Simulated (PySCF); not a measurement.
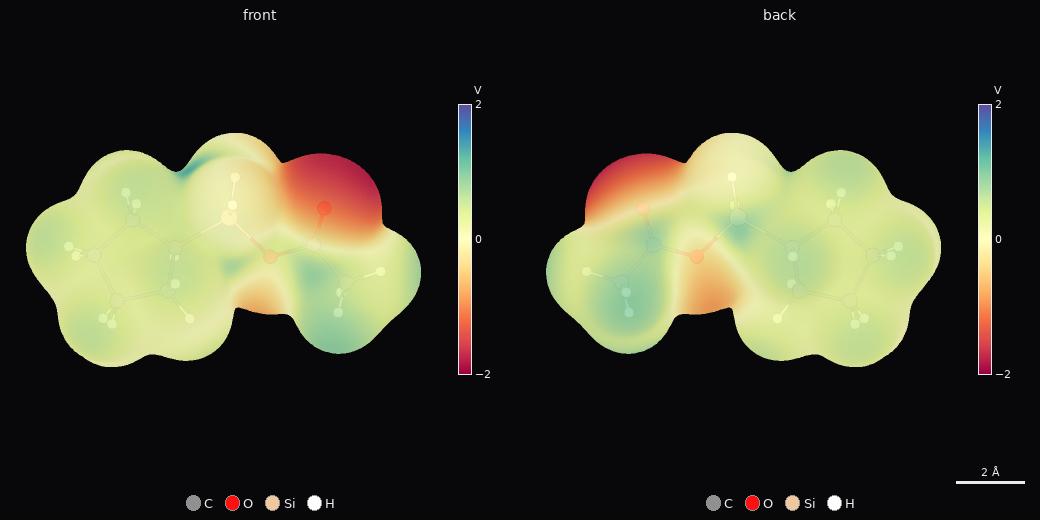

*C₇H₁₄O₂Si. The electrostatic potential painted on the density surface at 0.002 e/bohr³, seen from the front and from behind; the colour scale runs from red (negative) to blue (positive).*

Geometry: PBE0-D3(BJ)/def2-SVP.

All numbers below come from PySCF, PBE0/pcSseg-1, SCF density, gas phase, non-relativistic.

```xyz
24

C     3.5054   -0.6438    1.0436
C     2.6421    0.5608    1.2664
O     3.0329    1.6398    1.6360
O     1.3501    0.3262    1.0108
Si    0.2298    1.6150    1.2425
C    -1.4283    0.8546    0.8357
C    -1.8167   -0.3459    1.7071
C    -3.3208   -0.5236    1.4525
C    -3.8497    0.8749    1.0596
C    -2.6201    1.8013    1.0352
H     4.5504   -0.4032    1.2677
H     3.4070   -0.9805    0.0011
H     3.1584   -1.4690    1.6826
H     0.5756    2.7357    0.3246
H     0.2674    2.0518    2.6673
H    -1.4012    0.5324   -0.2228
H    -1.6392   -0.1026    2.7700
H    -1.2268   -1.2470    1.4834
H    -3.8395   -0.9415    2.3284
H    -3.4778   -1.2359    0.6276
H    -4.3201    0.8426    0.0649
H    -4.6190    1.2434    1.7550
H    -2.5228    2.3203    2.0057
H    -2.6871    2.5825    0.2629
```

Q: Which sites attract a positive test charge, and which a negative one?

A: A positive charge is drawn to the negative regions and a negative charge to the positive ones. The most negative region (about −1.8 V) lies over O3, the most positive (about +1.0 V) over Si5. O3 is a likely acceptor of a hydrogen bond.

The PBE0/pcSseg-1 NMR shielding run behind this (24 atoms in its input) took 74 s (wall time) on one thread of Arm Neoverse V1, with a peak memory of 1.2 GiB. The host was shared with other jobs, which can slow a run.
